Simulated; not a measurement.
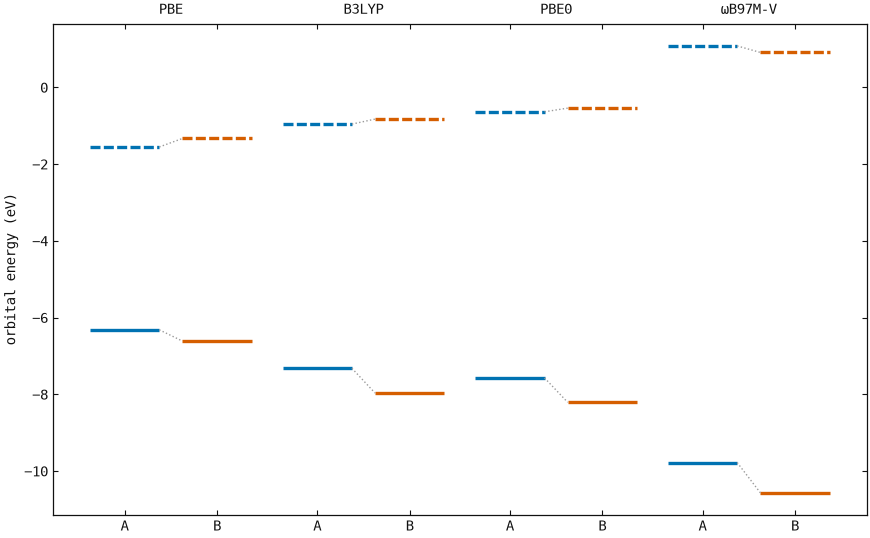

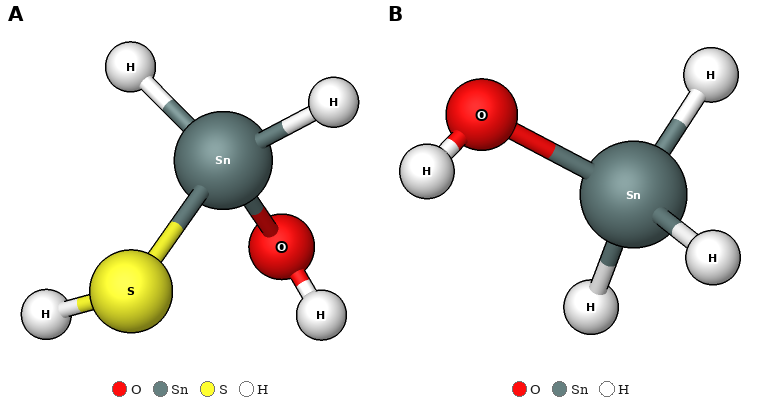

One change: A, SnH₄SO (SMILES [OH][SnH2][SH]), becomes B, SnH₄O (SMILES [OH][SnH3]). SH on Sn is replaced by H. HOMO (solid) and LUMO (dashed) computed in def2-TZVPP at PBE0-D4/def2-TZVP geometries, both minima by their frequencies, gas phase. Empty levels above zero depend strongly on the basis.

### What does the change do to HOMO and LUMO?

PBE: the HOMO falls by 0.29 eV, the LUMO rises by 0.22 eV, and the separation goes from 4.76 to 5.28 eV. B3LYP: the HOMO falls by 0.65 eV, the LUMO rises by 0.13 eV, and the separation goes from 6.36 to 7.14 eV. PBE0: the HOMO falls by 0.63 eV, the LUMO rises by 0.09 eV, and the separation goes from 6.94 to 7.67 eV. ωB97M-V: the HOMO falls by 0.79 eV, the LUMO falls by 0.17 eV, and the separation goes from 10.86 to 11.48 eV.

### Do the functionals agree on the effect?

Not on every direction; the HOMO shift lies between −0.79 and −0.29 eV and the LUMO shift between −0.17 and 0.22 eV, while the separations themselves differ by up to 6.2 eV between functionals.

Note: core potentials past krypton; spin-orbit coupling is left out, and with Sn it can shift these values.
